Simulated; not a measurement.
## ZrPbO3 (model cell, started as cubic perovskite with Zr in the octahedra): a soft mode frozen in

Wanted: the energy along a soft mode of ZrPbO3 (model cell, started as cubic perovskite with Zr in the octahedra) and the structure at the end.

Method: DFT LDA, scalar-relativistic, plane waves, PAW; PAW set soft_1.

**1. Set-up**

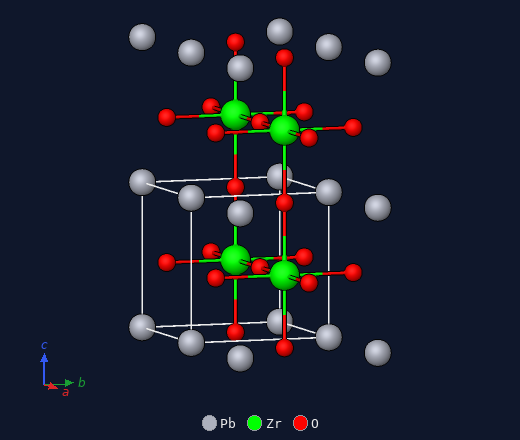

Start, viewed slightly off an axis; lead light grey, zirconium green, oxygen red. 2×1×2 cells are drawn. Some periodic images of atoms are drawn too.

**2. Response at finite wavevector**

The cell comes from relaxations at this level that are not shown. Stability and thermal properties need the whole zone. Linear response on a 4×4×4 q mesh gives force constants as far as a supercell of that size would, and the tensors from the zone-centre run are typed in so that the long-range dipole term is interpolated apart.

input.yaml

```yaml
crystal:
  lattice:
    - [4.108431557, 0.0, 0.0]
    - [0.0, 4.108431557, 0.0]
    - [0.0, 0.0, 4.108431557]
  atoms:
    - { symbol: Pb, position: [0.0, 0.0, 0.0] }
    - { symbol: Zr, position: [0.5, 0.5, 0.5] }
    - { symbol: O, position: [0.5, 0.5, 0.0] }
    - { symbol: O, position: [0.5, 0.0, 0.5] }
    - { symbol: O, position: [0.0, 0.5, 0.5] }
kpoints:
  mp_grid: { grid: [12, 12, 12] }
hamiltonian:
  xc: lda
  pseudopotentials: { kind: paw, paw: { folder: soft_1 }, xc_functional: pbe }
scf:
  occupations: { method: fixed }
output:
  eigenvalues: true
phonons:
  method: dfpt
  qmesh: [4, 4, 4]
  temperatures: { t_max: 1000, t_step: 50 }
  qpath:
    path:
      - [[0.0, 0.0, 0.0], [0.0, 0.5, 0.0], [0.5, 0.5, 0.0], [0.0, 0.0, 0.0], [0.5, 0.5, 0.5], [0.0, 0.5, 0.0]]
      - [[0.5, 0.5, 0.5], [0.5, 0.5, 0.0]]
    npoints: 10
  non_analytic_term:
    high_frequency_dielectric_tensor: [[6.9289, 0.0, 0.0], [0.0, 6.9289, 0.0], [0.0, 0.0, 6.9289]]
    born_effective_charges:
      - { species: Pb, tensor: [[3.9224, 0.0, 0.0], [0.0, 3.9224, 0.0], [0.0, 0.0, 3.9224]] }
      - { species: Zr, tensor: [[5.9156, 0.0, 0.0], [0.0, 5.9156, 0.0], [0.0, 0.0, 5.9156]] }
      - { species: O, tensor: [[-2.4858, 0.0, 0.0], [0.0, -2.4858, 0.0], [0.0, 0.0, -4.8664]] }
      - { species: O, tensor: [[-2.4858, 0.0, 0.0], [0.0, -4.8664, 0.0], [0.0, 0.0, -2.4858]] }
      - { species: O, tensor: [[-4.8664, 0.0, 0.0], [0.0, -2.4858, 0.0], [0.0, 0.0, -2.4858]] }
    source: "zone-centre run at this cell"
```

Started as:

```console
$ dft run input.yaml --threads 4 --pin off --max-ram 16384MiB --backend cpu --events-out ev --progress --plain --runs-dir out
```

Numbers of over 12 decimals in the logs are rounded to 6 here.

The program printed:

```text
Engine: dft, aarch64-unknown-linux-gnu
Pseudopotentials: kind: paw
Pseudopotential: Pb, paw, valence charge 14, recommended cutoff 420 eV (normal), soft_1/Pb.paw
Pseudopotential: Zr, paw, valence charge 12, recommended cutoff 420 eV (normal), soft_1/Zr.paw
Pseudopotential: O, paw, valence charge 6, recommended cutoff 420 eV (normal), soft_1/O.paw
Functional definition: SPW92
  exchange = slater_x
  correlation = pw_c
Crystal: 5 atoms, lattice volume = 69.347 Å³
Basis set: ecut = 420 eV, 1357 PW (Γ), exchange–correlation on 60×60×60 points (8 copies of the dense FFT grid, shifted against one another)
Bands: 27, of which v1, the nominal top of the filled ones, is band 22 counted from 1 (21 counted from 0)
Symmetry: 48 space group operations
k-points: 84 of 1728
Non-local potential: Pb, projectors of the file, l = 0: 2, l = 1: 2, l = 2: 2, l = 3: 1
Non-local potential: Zr, projectors of the file, l = 0: 3, l = 1: 2, l = 2: 2, l = 3: 1
Non-local potential: O, projectors of the file, l = 0: 2, l = 1: 2, l = 2: 1
PAW form: soft (Blöchl's): semilocal exchange-correlation on the pseudo side does not see the compensation charge
PAW frozen core: Pb, regenerated for the run's functional, and the local potential with it (the file was generated under x = pbe(κ = 0.804, μ = 0.219515), c = pbe(β = 0.066725))
PAW frozen core: Zr, regenerated for the run's functional, and the local potential with it (the file was generated under x = pbe(κ = 0.804, μ = 0.219515), c = pbe(β = 0.066725))
PAW frozen core: O, regenerated for the run's functional, and the local potential with it (the file was generated under x = pbe(κ = 0.804, μ = 0.219515), c = pbe(β = 0.066725))
PAW one-centre angular grid: Pb, 590 points (default); XC on 64 Gauss nodes
PAW one-centre angular grid: Zr, 590 points (default); XC on 64 Gauss nodes
PAW one-centre angular grid: O, 110 points (default); XC on 64 Gauss nodes
Initial density: superposition of atomic densities (chi_scale 0.1, normalization cell, long waves kept (reshape's long-wave potential 0.00 eV rms))
Initial wavefunctions: pseudopotential atomic-orbital guess
Functional: x = slater, c = lda
SCF iter   1: F=—  HF=-17353.761290 eV  |F-HF|=—  |Δ(HF+E_count)|=         —  Δρ=5.74e-2  dr2=4.06e0  ethr=3.10e-3  ⟨swp⟩=4.5  Hψ=8355  notcnv=0  defer=205
preconditioner: auto → Resta (q_TF=auto, 2.529 Å⁻¹)  ε∞=4.4  [insulator: Δε(μ)=2.468 eV  Ē_g=15.656 eV  n_scr=18 (ndim 8)  ℏωp=28.9 eV  f_vac=0.000  ε∞_Penn≈4.4]
SCF iter   2: F=—  HF=-17352.718992 eV  |F-HF|=—  |Δ(HF+E_count)|=    1.04e0  Δρ=3.27e-2  dr2=1.18e0  ethr=3.10e-3  ⟨swp⟩=3.2  Hψ=4682  notcnv=0  defer=163
SCF iter   3: F=—  HF=-17352.307646 eV  |F-HF|=—  |Δ(HF+E_count)|=   4.11e-1  Δρ=1.63e-2  dr2=2.03e-1  ethr=2.69e-3  ⟨swp⟩=2.9  Hψ=4128  notcnv=0  defer=196
SCF iter   4: F=—  HF=-17352.259142 eV  |F-HF|=—  |Δ(HF+E_count)|=   4.85e-2  Δρ=4.53e-3  dr2=8.39e-3  ethr=4.62e-4  ⟨swp⟩=2.7  Hψ=3663  notcnv=0  defer=240
SCF iter   5: F=—  HF=-17352.257696 eV  |F-HF|=—  |Δ(HF+E_count)|=   1.45e-3  Δρ=6.90e-4  dr2=4.45e-4  ethr=1.91e-5  ⟨swp⟩=2.1  Hψ=3627  notcnv=0  defer=242
SCF iter   6: F=—  HF=-17352.257645 eV  |F-HF|=—  |Δ(HF+E_count)|=   5.07e-5  Δρ=2.00e-4  dr2=2.91e-5  ethr=1.01e-6  ⟨swp⟩=2.5  Hψ=3489  notcnv=0  defer=239
SCF iter   7: F=—  HF=-17352.257642 eV  |F-HF|=—  |Δ(HF+E_count)|=   3.24e-6  Δρ=4.08e-5  dr2=1.38e-6  ethr=6.61e-8  ⟨swp⟩=2.1  Hψ=3106  notcnv=0  defer=192
SCF iter   8: F=—  HF=-17352.257641 eV  |F-HF|=—  |Δ(HF+E_count)|=   1.31e-6  Δρ=4.37e-6  dr2=1.37e-8  ethr=3.13e-9  ⟨swp⟩=2.0  Hψ=3230  notcnv=0  defer=99
SCF iter   9: F=—  HF=-17352.257641 eV  |F-HF|=—  |Δ(HF+E_count)|=   1.43e-9  Δρ=9.10e-7  dr2=5.37e-10  ethr=3.12e-11  ⟨swp⟩=2.0  Hψ=3606  notcnv=0  defer=99
SCF iter  10: F=—  HF=-17352.257641 eV  |F-HF|=—  |Δ(HF+E_count)|=  1.09e-10  Δρ=1.25e-7  dr2=1.09e-11  ethr=1.22e-12  ⟨swp⟩=1.5  Hψ=2591  notcnv=0  defer=99
SCF iter  11: F=-17352.257641 eV  HF=-17352.257641 eV  |F-HF|=0.00e0  |Δ(HF+E_count)|=  3.64e-12  Δρ=2.11e-8  dr2=2.06e-13  ethr=1.00e-12  ⟨swp⟩=11.6  Hψ=12885  notcnv=0
SCF 1 converged in 11 iterations: F = -17352.257641 eV  dr2 = 2.06e-13
  greatest PAW one-centre occupation: 0.995 electrons in one spin orbital (limit 2), on the Zr atom at site 1 (counted from 0), in its partial waves of l = 0
NSCF: frozen V_eff on 84 k-points
NSCF: frozen V_eff on 343 k-points
DFPT response loops at q = (0, 0, 0) (fractional): preconditioner auto → none (the input reference at scf.mixing.eps_inf says where Resta's filter doesn't serve); β = 0.50; Broyden in place of MSR1
NSCF: frozen V_eff on 1176 k-points
DFPT response loops at q = (0, 0, 0.25) (fractional): preconditioner auto → Resta (q_TF=auto, 2.529 Å⁻¹)  ε∞=5.0 (no band partly filled); β = 1.00, the filter's whole step (`scf.mixing.beta` (0.50) is not read by the response loops at its default; to damp them type it under 1.00, their step now; it binds the ground state too); Broyden in place of MSR1
NSCF: frozen V_eff on 686 k-points
DFPT response loops at q = (0, 0, -0.5) (fractional): mixed as the last ones told, above
NSCF: frozen V_eff on 2016 k-points
DFPT response loops at q = (0, 0.25, 0.25) (fractional): mixed as the last ones told, above
NSCF: frozen V_eff on 1176 k-points
DFPT response loops at q = (0, 0.25, -0.5) (fractional): mixed as the last ones told, above
NSCF: frozen V_eff on 686 k-points
DFPT response loops at q = (0, -0.5, -0.5) (fractional): mixed as the last ones told, above
NSCF: frozen V_eff on 3456 k-points
DFPT response loops at q = (0.25, 0.25, 0.25) (fractional): mixed as the last ones told, above
NSCF: frozen V_eff on 2016 k-points
DFPT response loops at q = (0.25, 0.25, -0.5) (fractional): mixed as the last ones told, above
NSCF: frozen V_eff on 1176 k-points
DFPT response loops at q = (0.25, -0.5, -0.5) (fractional): mixed as the last ones told, above
NSCF: frozen V_eff on 686 k-points
DFPT response loops at q = (-0.5, -0.5, -0.5) (fractional): mixed as the last ones told, above
SCF converged after 11 iterations
Free energy (F): -17352.257641 eV
Harris-Foulkes:  -17352.257641 eV  (|F-HF|=0.00e0)
Internal energy: -17352.257641 eV  (E = F + TS)
E sigma→0 (E₀):  -17352.257641 eV
Fermi energy:    9.786113 eV
--- Per-component energies (eV) ---
  E_band       = -110.516276
  E_kinetic    = 1113.215504
  E_local      = -2391.420308  (includes V_loc(G=0)·N_el)
  E_nonlocal   = 548.242943
  E_hartree    = 855.115358
  E_xc         = -572.310982
  E_vxc        = -596.719399  (∫ρ·V_xc dr)
  E_paw        = -13398.300134  (= ΣΔE_a)
  E_vpaw       = -494.068081  (= ΣTr[D̂ρ^β])
  E_aug_tail   = 0.002343  (compensation charges beyond the density's cutoff)
  E_ewald      = -3507.385905
  E_core_change = 0.583541  (= ΣΔE_core)
  E_smearing   = -0.000000  (= −TS)
  E_closure    = 0.000000  (closes the sum)
  Σ components = -17352.257641   (vs F -17352.257641, Δ=0.00e0)
--- Band table (eV; the first three rows and the last of 84) ---
  k-point 0: bands = [... 18 lower, 8.6921, 9.4279, 9.4279, 9.4279, 13.5092, 13.5092, 13.5092, 16.3548, ... 1 higher]
  k-point 1: bands = [... 18 lower, 8.6745, 9.2114, 9.4125, 9.4125, 13.5120, 13.6604, 13.6604, 15.9185, ... 1 higher]
  k-point 2: bands = [... 18 lower, 8.6271, 8.7801, 9.3865, 9.3865, 13.5198, 14.0505, 14.0505, 15.0317, ... 1 higher]
  k-point 83: bands = [... 18 lower, 6.2055, 9.7360, 9.7360, 9.7360, 15.5405, 15.5405, 15.5405, 17.2421, ... 1 higher]
--- Phonons (Γ-DFPT): 4 representative perturbations + reference (Σ response iterations 13) ---
  ASR residual: 9.928e-6 → 0.000e0 eV/Å²; symmetrization residual: 2.023e-6 eV/Å²
  ASR residual per site (eV/Å²): 3.27e-6 5.32e-6 9.93e-6 9.93e-6 9.93e-6
  Γ frequencies (cm⁻¹): -143.31 -143.31 -143.31 0.00 0.00 0.00 27.72 27.72 27.72 152.58 152.58 152.58 575.33 575.33 575.33
--- Phonons (arbitrary-q DFPT): 10 irreducible q on the 4×4×4 mesh ---
  q = [0.0000, 0.0000, 0.0000] (star 1, of the zone-centre solve; hermiticity 2.35e-7, symmetrization 6.06e-13): -143.31 -143.31 -143.31 -0.00 0.00 0.00 27.72 27.72 27.72 152.58 152.58 152.58 575.33 575.33 575.33
  q = [0.0000, 0.0000, 0.2500] (star 6, 9 solved perturbations in 4536 linear systems a pass and spin channel, the states on 588 of 1728 k-point pairs; hermiticity 1.95e-7, symmetrization 1.62e-13): -104.58 -104.58 28.37 28.37 74.76 87.41 118.29 118.29 157.30 157.30 169.66 348.49 573.40 573.40 747.36
  q = [0.0000, 0.0000, -0.5000] (star 3, 9 solved perturbations in 2646 linear systems a pass and spin channel, the states on 343 of 1728 k-point pairs; hermiticity 1.53e-7, symmetrization 1.46e-13): -58.62 -58.62 35.05 35.05 92.44 114.73 134.49 134.49 190.15 190.15 211.45 381.54 571.01 571.01 773.02
  q = [0.0000, 0.2500, 0.2500] (star 12, 9 solved perturbations in 7686 linear systems a pass and spin channel, the states on 1008 of 1728 k-point pairs; hermiticity 2.09e-7, symmetrization 2.31e-13): -133.35 -79.89 -68.11 18.02 93.59 105.66 145.86 151.67 162.51 217.83 244.61 348.06 571.08 609.63 777.92
  q = [0.0000, 0.2500, -0.5000] (star 12, 15 solved perturbations on 588 of 1728 k-point pairs; hermiticity 1.90e-7, symmetrization 8.51e-15): -134.04 -70.39 -68.25 -41.54 108.87 123.49 155.32 163.90 199.55 245.25 282.56 367.59 568.42 615.44 801.40
  q = [0.0000, -0.5000, -0.5000] (star 3, 9 solved perturbations in 2646 linear systems a pass and spin channel, the states on 343 of 1728 k-point pairs; hermiticity 1.76e-7, symmetrization 7.15e-14): -187.26 -99.48 -99.48 -17.90 116.79 139.01 139.01 207.95 207.95 314.08 314.08 353.40 565.54 629.82 827.51
  q = [0.2500, 0.2500, 0.2500] (star 8, 4 solved perturbations in 4536 linear systems a pass and spin channel, the states on 1728 of 1728 k-point pairs; hermiticity 1.46e-7, symmetrization 2.56e-13): -121.71 -115.78 -115.78 -11.88 -11.88 27.14 215.41 215.41 217.06 247.93 247.93 338.99 605.51 605.51 803.85
  q = [0.2500, 0.2500, -0.5000] (star 12, 9 solved perturbations in 7686 linear systems a pass and spin channel, the states on 1008 of 1728 k-point pairs; hermiticity 2.00e-7, symmetrization 1.27e-13): -143.18 -119.58 -93.44 -55.81 -51.80 40.70 214.85 228.20 258.41 264.61 282.14 350.09 601.43 615.99 823.73
  q = [0.2500, -0.5000, -0.5000] (star 6, 9 solved perturbations in 4536 linear systems a pass and spin channel, the states on 588 of 1728 k-point pairs; hermiticity 1.38e-7, symmetrization 2.99e-13): -190.06 -135.10 -135.10 -40.69 -40.69 -33.80 227.16 263.89 263.89 310.58 310.58 327.97 603.12 624.74 843.51
  q = [-0.5000, -0.5000, -0.5000] (star 1, 4 solved perturbations in 931 linear systems a pass and spin channel, the states on 343 of 1728 k-point pairs; hermiticity 2.07e-8, symmetrization 2.65e-13): -192.97 -192.97 -192.97 -55.14 -55.14 -55.14 296.16 296.16 296.16 302.67 302.67 302.67 619.61 619.61 857.66
  sum rule: each row above includes the acoustic sum rule's correction from the zone centre's row sums; it moved no ω² by more than (0.41 cm⁻¹)²
  mesh force constants: q→R imaginary residual 1.43e-18; ASR residual 9.928e-6 → 0.000e0 eV/Å²; symmetrization residual 2.487e-14 eV/Å²
  interpolated dispersion: 63 rows × 15 modes
  density of states and harmonic sums: on the 16×16×16 q-mesh, interpolated from the force constants of a 4×4×4 supercell (with the dipole–dipole term of supplied tensors)
  largest difference from the sums on the solved wave vectors: F 4.42e-2 eV, S 6.28e-5 and C_V 1.88e-5 eV/K
  zero-point energy: 0.220577 eV/cell   skipped modes (ω ≤ 0): 642, of them read as no rigid motion or as one in doubt: 639 (3.878e0 modes/cell left out, lowest -192.97 cm⁻¹)   left out of the sums: 2.59e-1 of the cell's modes: C_V's classical limit lies that fraction below 3 k_B per atom; for a crystal, a wire or a layer, F and S can be off by more, and a phonons.interpolated_qmesh denser along its periods is the remedy for the sampling
```

Elapsed: 40 min, on 4 threads of Arm Neoverse V1, shared host; peak memory 6.9 GiB.

Reading the cycles: dr2 is the Hartree energy of the density residual (eV), the measure of convergence; HF is the Harris–Foulkes estimate of the energy, which meets the free energy F at convergence.

Numbers from this step:

```yaml
gap_on_the_k_mesh: 2.365 eV
volume_per_atom: 13.87 Å³
sum_rule_residual_before_enforcement: 9.93e-6 eV/Å²
lowest_frequency_on_the_path: -193.0 cm⁻¹
point_group: m-3m
highest_frequency_on_the_path_or_at_a_solved_wavevector: 857.7 cm⁻¹
highest_optical_mode_at_the_zone_centre_no_lo_to_term: 575.3 cm⁻¹
lowest_optical_zone_centre_mode: -143.3 cm⁻¹
lowest_mode_on_the_q_mesh_acoustic_modes_at_gamma_apart: -193.0 cm⁻¹
```

Frequencies (cm⁻¹) solved at each irreducible wavevector; negative means imaginary. Frequencies by wavevector, by row:

| q in reciprocal lattice units | star | mode 1 | mode 2 | mode 3 | mode 4 | mode 13 | mode 14 | mode 15 |
| --- | --- | --- | --- | --- | --- | --- | --- | --- |
| 0 0 0 | 1 | -143.3 | -143.3 | -143.3 | 0 | 575.3 | 575.3 | 575.3 |
| 0 0 0.25 | 6 | -104.6 | -104.6 | 28.4 | 28.4 | 573.4 | 573.4 | 747.4 |
| 0 0 -0.5 | 3 | -58.6 | -58.6 | 35 | 35 | 571 | 571 | 773 |
| 0 0.25 0.25 | 12 | -133.3 | -79.9 | -68.1 | 18 | 571.1 | 609.6 | 777.9 |
| 0 0.25 -0.5 | 12 | -134 | -70.4 | -68.2 | -41.5 | 568.4 | 615.4 | 801.4 |
| 0 -0.5 -0.5 | 3 | -187.3 | -99.5 | -99.5 | -17.9 | 565.5 | 629.8 | 827.5 |
| 0.25 0.25 0.25 | 8 | -121.7 | -115.8 | -115.8 | -11.9 | 605.5 | 605.5 | 803.9 |
| 0.25 0.25 -0.5 | 12 | -143.2 | -119.6 | -93.4 | -55.8 | 601.4 | 616 | 823.7 |
| 0.25 -0.5 -0.5 | 6 | -190.1 | -135.1 | -135.1 | -40.7 | 603.1 | 624.7 | 843.5 |
| -0.5 -0.5 -0.5 | 1 | -193 | -193 | -193 | -55.1 | 619.6 | 619.6 | 857.7 |

Interpolated from a 4×4×4 q mesh, with the LO-TO term (at Γ the limit along the path; where Γ stands inside the path, tables give the limit on arrival). The phonon branches at the labelled points (cm⁻¹):

| point | branch 1 | branch 2 | branch 3 | branch 4 | branch 12 | branch 13 | branch 14 | branch 15 |
| --- | --- | --- | --- | --- | --- | --- | --- | --- |
| Γ | -143 | -143 | 0 | 0 | 320 | 575 | 575 | 708 |
| X | -59 | -59 | 35 | 35 | 382 | 571 | 571 | 773 |
| M | -187 | -100 | -100 | -18 | 353 | 566 | 630 | 828 |
| Γ | -143 | -143 | 0 | 0 | 320 | 575 | 575 | 708 |
| R | -193 | -193 | -193 | -55 | 303 | 620 | 620 | 858 |
| X | -59 | -59 | 35 | 35 | 382 | 571 | 571 | 773 |
| jump to R | -193 | -193 | -193 | -55 | 303 | 620 | 620 | 858 |
| M | -187 | -100 | -100 | -18 | 353 | 566 | 630 | 828 |

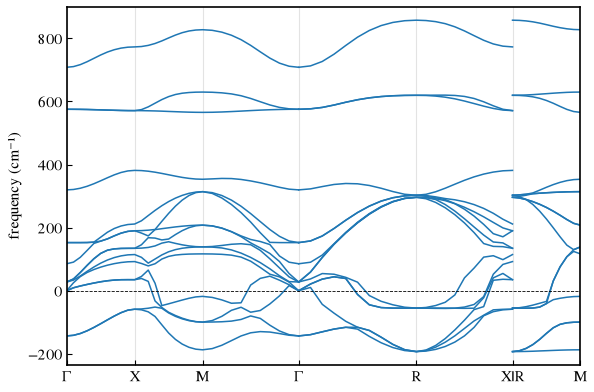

Phonon branches along the path.

Symmetry leaves 10 wavevectors to solve. The lowest mode among them, the acoustic zeros apart, lies at q = (-0.5, -0.5, -0.5) and is imaginary, 193.0i cm⁻¹, so the energy falls along it.

**3. The mode frozen in, largest atomic shift 0 Å**

The mode followed lies at q = (0.25, -0.5, -0.5) with frequency 190.1i cm⁻¹, one of the unstable modes though not the softest. At small amplitude the distorted cell has space group no. 140 by a symmetry search on the positions. The undistorted cell that holds it gives the zero of energy on the same k mesh.

System of this step: ZrPbO3 (model cell, started as cubic perovskite with Zr in the octahedra). The structure is cubic, space group Pm-3m (No. 221). Conventional cell: a = 4.108 Å, b = 4.108 Å, c = 4.108 Å, α = 90.00°, β = 90.00°, γ = 90.00°. Nearest to Pb lie 12 O at 2.91 Å. Nearest to Zr lie 6 O at 2.05 Å. Nearest to O lie 2 Zr at 2.05 Å. O has 2 Zr at 2.05 Å nearest. Farther neighbours and most contacts between anions are not listed.

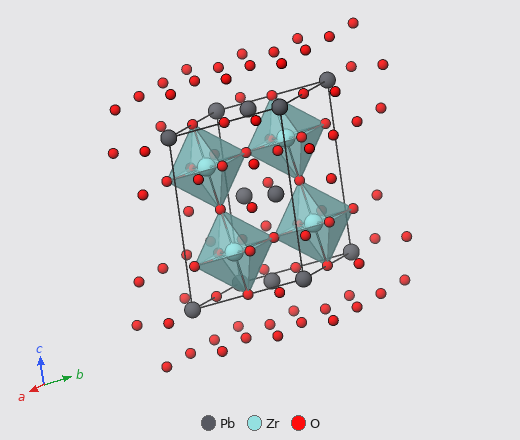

The cell of this step (lead dark grey, zirconium light teal, oxygen red). Some periodic images of atoms are drawn too.

input.yaml

```yaml
crystal:
  lattice:
    - [0.0, -4.108431557, -4.108431557]
    - [0.0, -4.108431557, 4.108431557]
    - [-8.216863114, -4.108431557, 0.0]
  atoms:
    - { symbol: Pb, position: [0.75, 0.75, 0.5] }
    - { symbol: Pb, position: [0.25, 0.25, 0.5] }
    - { symbol: Pb, position: [0.5, 0.5, 0.0] }
    - { symbol: Pb, position: [0.0, 0.0, 0.0] }
    - { symbol: Zr, position: [0.375, 0.875, 0.25] }
    - { symbol: Zr, position: [0.875, 0.375, 0.25] }
    - { symbol: Zr, position: [0.125, 0.625, 0.75] }
    - { symbol: Zr, position: [0.625, 0.125, 0.75] }
    - { symbol: O, position: [0.625, 0.625, 0.25] }
    - { symbol: O, position: [0.125, 0.125, 0.25] }
    - { symbol: O, position: [0.375, 0.375, 0.75] }
    - { symbol: O, position: [0.875, 0.875, 0.75] }
    - { symbol: O, position: [0.625, 0.125, 0.25] }
    - { symbol: O, position: [0.125, 0.625, 0.25] }
    - { symbol: O, position: [0.375, 0.875, 0.75] }
    - { symbol: O, position: [0.875, 0.375, 0.75] }
    - { symbol: O, position: [0.25, 0.75, 0.5] }
    - { symbol: O, position: [0.75, 0.25, 0.5] }
    - { symbol: O, position: [0.0, 0.5, 0.0] }
    - { symbol: O, position: [0.5, 0.0, 0.0] }
kpoints:
  mp_grid: { grid: [6, 6, 6] }
hamiltonian:
  xc: lda
  pseudopotentials: { kind: paw, paw: { folder: soft_1 }, xc_functional: pbe }
scf:
  occupations: { method: gaussian, width: 0.02 }
output:
  forces: true
  stress: true
  eigenvalues: true
```

The program printed:

```text
[...]
Crystal: 20 atoms, lattice volume = 277.388 Å³
Basis set: ecut = 420 eV, 5419 PW (Γ)
Bands: 108, of which v1, the nominal top of the filled ones, is band 88 counted from 1 (87 counted from 0)
Symmetry: 64 space group operations
[...]
k-points: 30 of 216
[...]
k-point 0: bands = [... 84 lower, 9.4279, 9.7503, 9.7503, 9.7861, 12.1515, 13.5092, 13.5092, 13.5092, ... 10 higher]
  k-point 1: bands = [... 84 lower, 9.5095, 9.5617, 9.7433, 9.7577, 12.4582, 13.5120, 13.5495, 13.6604, ... 10 higher]
  k-point 2: bands = [... 84 lower, 9.6831, 9.6831, 9.7379, 9.7629, 13.1728, 13.5198, 13.5414, 14.0505, ... 10 higher]
  k-point 29: bands = [... 84 lower, 9.4984, 9.5402, 9.7060, 9.7076, 12.3257, 12.7540, 13.7084, 13.7859, ... 10 higher]
[key lines of the parts left out:]
SCF converged after 8 iterations
Free energy (F): -69409.030094 eV
Fermi energy:    10.968786 eV
P = ⅓ Tr σ = -0.0027 GPa (-0.027 kbar)
```

Run time: 19 s. Hardware: 4 threads; peak memory 1.3 GiB.

This step gave:

* pressure: -0.002679 GPa
* energy from the undistorted cell: 0 meV/atom

At this level the gap is 2.37 eV on the k-mesh of the self-consistent run, which can miss the band edges.

[end of part 1 of 2]

[Logs are printed without paths, hosts, clocks, repeated set-up lines and the standing remarks that a program may print on its own settings, such as how far it seeks lower states.]

[Hosts, paths, dates, database ids (printed as entryN), source tags and the programs' standing remarks are cut or masked in the printed files.]
